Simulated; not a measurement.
## Run report: GaNH2ClF, geometry relaxation

System: GaNH2ClF.
Method: wB97X-V/def2-SVP, RKS.

The geometry comes from this level: PBE0-D4/def2-TZVP. Figures and captions count atoms from 1; the log counts them from 0 in places.

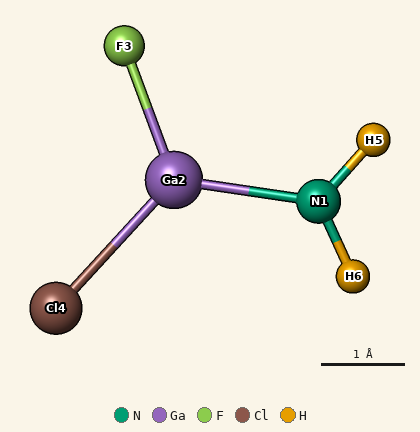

*The structure as given in the input (ball-and-stick view, seen on its broad side; atoms are numbered from 1 in the order of the input). Sticks mark near contacts.*

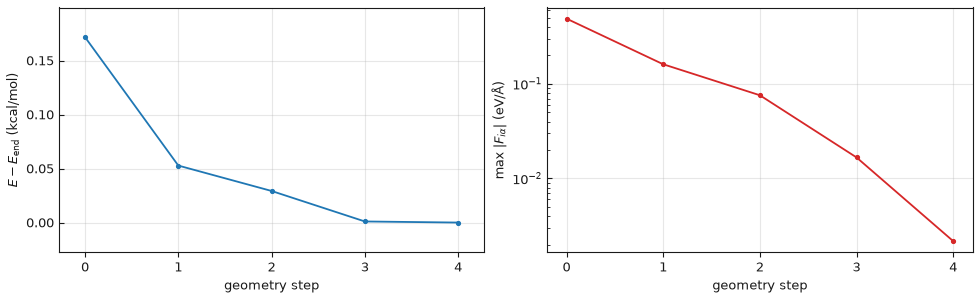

*Progress of the relaxation, step by step (the first geometry is step 0 here and step 1 in the log).*

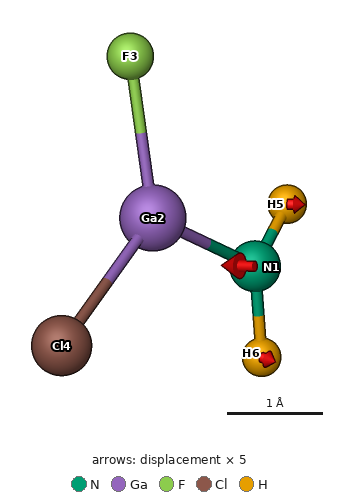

*The starting structure with the displacements as red arrows, magnified 5 times (ball-and-stick view, seen at a tilt). The two geometries are laid on each other by the best rigid fit.*

Over 4 geometry steps the energy falls by 0.17 kcal/mol. Largest force component: 0.49 eV/Å at the start, 0.0022 eV/Å at the end. N1 moves most after the best rigid fit: 0.086 Å. Largest moves by element: N 0.086 Å, H 0.040 Å, F 0.015 Å, Cl 0.009 Å, Ga 0.009 Å. Among the contacts that change: N1–H6 1.005 → 1.013 Å, N1–H5 1.005 → 1.013 Å, Ga2–Cl4 2.117 → 2.124 Å, N1–Ga2 1.791 → 1.786 Å. (Atoms are counted from 1 in the order of the input.)

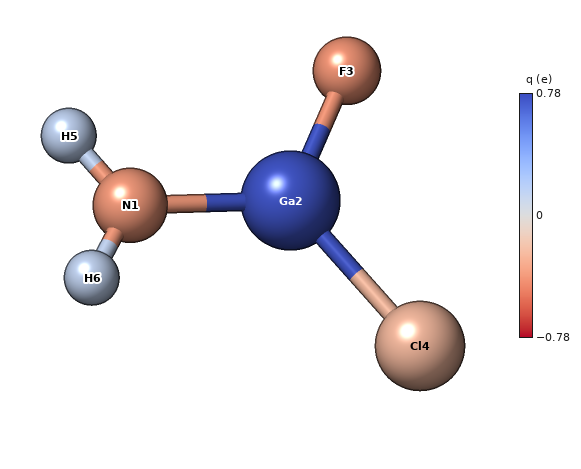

*Mulliken charges, as the colour of each atom (ball-and-stick view, seen at an oblique angle; atoms are numbered from 1 in the order of the input).*

By element: N −0.38, Ga +0.74, F −0.40, Cl −0.24 and H +0.14 e.

The input and output of the run follow.

### Input file
```yaml
crystal:
  periodic: [false, false, false]
  atoms:
    - {symbol: "N", position_ang: [-0.193400, 1.027000, -0.045900]}
    - {symbol: Ga, position_ang: [0.233000, -0.711000, 0.012900]}
    - {symbol: F, position_ang: [1.569300, -1.221300, 1.009300]}
    - {symbol: Cl, position_ang: [-0.740100, -2.208600, -1.123700]}
    - {symbol: H, position_ang: [0.201900, 1.691500, 0.596800]}
    - {symbol: H, position_ang: [-1.028600, 1.358600, -0.495600]}
basis:
  gaussian: {orbitals: def2-SVP}
relax: {}
hamiltonian: {xc: {name: wB97X-V}}
```

Run as:
```bash
dft run molecule.yaml --threads 1 --pin off --max-ram 3480MiB --events-out events.jsonl --progress --plain --runs-dir runs
```

### Output
```
The last accepted step is kept in runs//last_step.txt (removed where the run ends without a failure and the disk answers)
Functional definition: wB97X-V
  name "wB97X-V"
  parameter omega = 0.3/bohr
  parameter cx = 0.167
  parameter cx1 = 0.603
  parameter cx2 = 1.194
  parameter css0 = 0.556
  parameter css1 = -0.257
  parameter cos0 = 1.219
  parameter cos1 = -1.850
  parameter b = 6.0
  parameter c = 0.01
  exchange = spin_sum(e_x_unif_sr(omega)*poly(b97_u_x, 1 - cx, cx1, cx2)) + cx*exact_x_sr(omega) + exact_x_lr(omega)
  correlation = spin_sum(e_c_pw_same_spin*poly(b97_u_same, css0, css1))
      + integral(e_c_pw_opposite_spin*poly(b97_u_opposite, cos0, cos1)) + vv10(b, c)
911 factors; integrals over basis functions are off by at most 2.5e-4 eV
237 factors; integrals over basis functions are off by at most 1.3e-6 eV
mean field evaluation 1: about -69115.8505 eV, gradient 5.5e1 eV
mean field evaluation 2: about -69115.3531 eV, gradient 6.1e1 eV
mean field evaluation 4: about -69121.3653 eV, gradient 1.7e0 eV
mean field evaluation 8: about -69121.3811 eV, gradient 1.2e-1 eV
mean field evaluation 16: about -69121.3812 eV, gradient 4.9e-5 eV
mean field -69121.38117052 eV, -2540.1639058617 hartree, gradient 4.9e-5 eV, S^2 0.000000; 0 other end points of the search recorded, 0 dependent functions left out
the calculation of the forces begins
reference -69121.38116878 eV, -2540.1639057977 hartree; 33, 33 occupied and 55, 55 virtual orbitals, 911 factors
relax step   1: F+E_penalty+E_count = -69121.38117052 eV  Δ(F+E_penalty+E_count) = +0.000e0 eV  max|allowed force component| = 4.895e-1 eV/Å  Δτ_max = 0.0000 Å  (28 SCF iters, accepted)
these checks for a lower state are left out or cut short: starts, cluster_reference, orbital_swaps, neighbouring_geometries, increment
911 factors; integrals over basis functions are off by at most 2.6e-4 eV
237 factors; integrals over basis functions are off by at most 1.3e-6 eV
mean field -69121.38632638 eV, -2540.1640953361 hartree, gradient 8.4e-5 eV, S^2 0.000000; 0 other end points of the search recorded, 0 dependent functions left out
the calculation of the forces begins
reference -69121.38632464 eV, -2540.1640952720 hartree; 33, 33 occupied and 55, 55 virtual orbitals, 911 factors
relax step   2: F+E_penalty+E_count = -69121.38632638 eV  Δ(F+E_penalty+E_count) = -5.156e-3 eV  max|allowed force component| = 1.612e-1 eV/Å  Δτ_max = 0.0175 Å  (29 SCF iters, accepted)
these checks for a lower state are left out or cut short: starts, cluster_reference, orbital_swaps, neighbouring_geometries, increment
911 factors; integrals over basis functions are off by at most 2.6e-4 eV
237 factors; integrals over basis functions are off by at most 1.3e-6 eV
mean field -69121.38734557 eV, -2540.1641327907 hartree, gradient 8.4e-5 eV, S^2 0.000000; 0 other end points of the search recorded, 0 dependent functions left out
the calculation of the forces begins
reference -69121.38734383 eV, -2540.1641327267 hartree; 33, 33 occupied and 55, 55 virtual orbitals, 911 factors
relax step   3: F+E_penalty+E_count = -69121.38734557 eV  Δ(F+E_penalty+E_count) = -1.019e-3 eV  max|allowed force component| = 7.580e-2 eV/Å  Δτ_max = 0.0187 Å  (30 SCF iters, accepted)
these checks for a lower state are left out or cut short: starts, cluster_reference, orbital_swaps, neighbouring_geometries, increment
911 factors; integrals over basis functions are off by at most 2.5e-4 eV
237 factors; integrals over basis functions are off by at most 1.3e-6 eV
mean field evaluation 32: about -69121.3886 eV, gradient 8.6e-5 eV
mean field -69121.38856993 eV, -2540.1641777849 hartree, gradient 8.6e-5 eV, S^2 0.000000; 0 other end points of the search recorded, 0 dependent functions left out
the calculation of the forces begins
reference -69121.38856818 eV, -2540.1641777208 hartree; 33, 33 occupied and 55, 55 virtual orbitals, 911 factors
relax step   4: F+E_penalty+E_count = -69121.38856993 eV  Δ(F+E_penalty+E_count) = -1.224e-3 eV  max|allowed force component| = 1.670e-2 eV/Å  Δτ_max = 0.0427 Å  (29 SCF iters, accepted)
these checks for a lower state are left out or cut short: starts, cluster_reference, orbital_swaps, neighbouring_geometries, increment
911 factors; integrals over basis functions are off by at most 2.4e-4 eV
237 factors; integrals over basis functions are off by at most 1.3e-6 eV
mean field -69121.38861387 eV, -2540.1641793997 hartree, gradient 2.2e-5 eV, S^2 0.000000; 0 other end points of the search recorded, 0 dependent functions left out
the calculation of the forces begins
reference -69121.38861212 eV, -2540.1641793356 hartree; 33, 33 occupied and 55, 55 virtual orbitals, 911 factors
relax step   5: F+E_penalty+E_count = -69121.38861387 eV  Δ(F+E_penalty+E_count) = -4.394e-5 eV  max|allowed force component| = 2.176e-3 eV/Å  Δτ_max = 0.0070 Å  (27 SCF iters, accepted)
911 factors; integrals over basis functions are off by at most 2.4e-4 eV
237 factors; integrals over basis functions are off by at most 1.3e-6 eV
mean field -69121.38861387 eV, -2540.1641793997 hartree, gradient 2.2e-5 eV, S^2 0.000000; 1 other end points of the search recorded, 0 dependent functions left out
the calculation of the forces begins
reference -69121.38861212 eV, -2540.1641793356 hartree; 33, 33 occupied and 55, 55 virtual orbitals, 911 factors
Total energy: -69121.38861212 eV, -2540.1641793356 hartree
Atom 0 at    -0.244905     1.005410     0.019342 Å, force    -0.002176     0.000320    -0.000932 eV/Å
Atom 1 at     0.237899    -0.714506     0.018913 Å, force     0.002111    -0.000831     0.001422 eV/Å
Atom 2 at     1.580562    -1.231073     1.005135 Å, force    -0.001409     0.000945    -0.000921 eV/Å
Atom 3 at    -0.738967    -2.207792    -1.132211 Å, force    -0.000088     0.000525    -0.000010 eV/Å
Atom 4 at     0.222697     1.714865     0.571411 Å, force     0.001511    -0.000734     0.000685 eV/Å
Atom 5 at    -1.015185     1.369296    -0.528791 Å, force     0.000051    -0.000224    -0.000244 eV/Å
Dipole moment:    -0.233289     0.593407    -0.053137 e Å
```

### Trajectory as extended XYZ (Å, eV, eV/Å), 5 frames, from step=1 to step=5
```
6
Properties=species:S:1:pos:R:3:forces:R:3 step=1 energy=-69121.38117
N    -0.1934    1.0270   -0.0459    0.1505  -0.4895  -0.0296
Ga    0.2330   -0.7110    0.0129    0.0551   0.1231   0.0215
F     1.5693   -1.2213    1.0093    0.0252  -0.0201   0.0264
Cl   -0.7401   -2.2086   -1.1237   -0.0587  -0.0775  -0.0578
H     0.2019    1.6915    0.5968    0.1548   0.2926   0.2319
H    -1.0286    1.3586   -0.4956   -0.3269   0.1713  -0.1924
6
Properties=species:S:1:pos:R:3:forces:R:3 step=2 energy=-69121.38633
N    -0.2037    1.0221   -0.0326    0.0212  -0.1612   0.0136
Ga    0.2402   -0.7117    0.0090   -0.0130   0.0614   0.0163
F     1.5715   -1.2254    1.0117    0.0120  -0.0074  -0.0026
Cl   -0.7427   -2.2126   -1.1255   -0.0019  -0.0029  -0.0113
H     0.2080    1.7005    0.5961    0.0146   0.0614   0.0137
H    -1.0312    1.3634   -0.5048   -0.0328   0.0487  -0.0295
6
Properties=species:S:1:pos:R:3:forces:R:3 step=3 energy=-69121.38735
N    -0.2147    1.0168   -0.0184   -0.0345  -0.0021   0.0208
Ga    0.2392   -0.7134    0.0138   -0.0110   0.0329  -0.0042
F     1.5773   -1.2283    1.0074   -0.0040  -0.0003  -0.0040
Cl   -0.7431   -2.2129   -1.1261    0.0084   0.0145   0.0054
H     0.2093    1.7059    0.5944   -0.0346  -0.0318  -0.0612
H    -1.0259    1.3680   -0.5172    0.0758  -0.0131   0.0432
6
Properties=species:S:1:pos:R:3:forces:R:3 step=4 energy=-69121.38857
N    -0.2403    1.0063    0.0141    0.0043   0.0003   0.0093
Ga    0.2401   -0.7144    0.0197   -0.0167   0.0093  -0.0110
F     1.5811   -1.2327    1.0060    0.0122  -0.0038   0.0087
Cl   -0.7410   -2.2049   -1.1317    0.0019  -0.0026   0.0001
H     0.2190    1.7156    0.5735    0.0009  -0.0050  -0.0035
H    -1.0168    1.3663   -0.5277   -0.0026   0.0018  -0.0036
6
Properties=species:S:1:pos:R:3:forces:R:3 step=5 energy=-69121.38861
N    -0.2449    1.0054    0.0193   -0.0022   0.0003  -0.0009
Ga    0.2379   -0.7145    0.0189    0.0021  -0.0008   0.0014
F     1.5806   -1.2311    1.0051   -0.0014   0.0009  -0.0009
Cl   -0.7390   -2.2078   -1.1322   -0.0001   0.0005   0.0000
H     0.2227    1.7149    0.5714    0.0015  -0.0007   0.0007
H    -1.0152    1.3693   -0.5288    0.0001  -0.0002  -0.0002
```

### Results in brief

```json
{"quantity": "outcome", "value": "converged"}
{"quantity": "total energy", "value": "−2540.164179 hartree"}
{"quantity": "basis functions", "value": "88"}
{"quantity": "largest force", "value": "0.003 eV/Å"}
{"quantity": "SCF solution under orbital rotations", "value": "stable"}
{"quantity": "dipole moment", "value": "3.07 D"}
{"quantity": "hardware", "value": "1 thread of Arm Neoverse V2, 24 GiB of memory available, shared host"}
{"quantity": "wall time", "value": "58 s"}
{"quantity": "peak memory", "value": "0.26 GiB"}
```
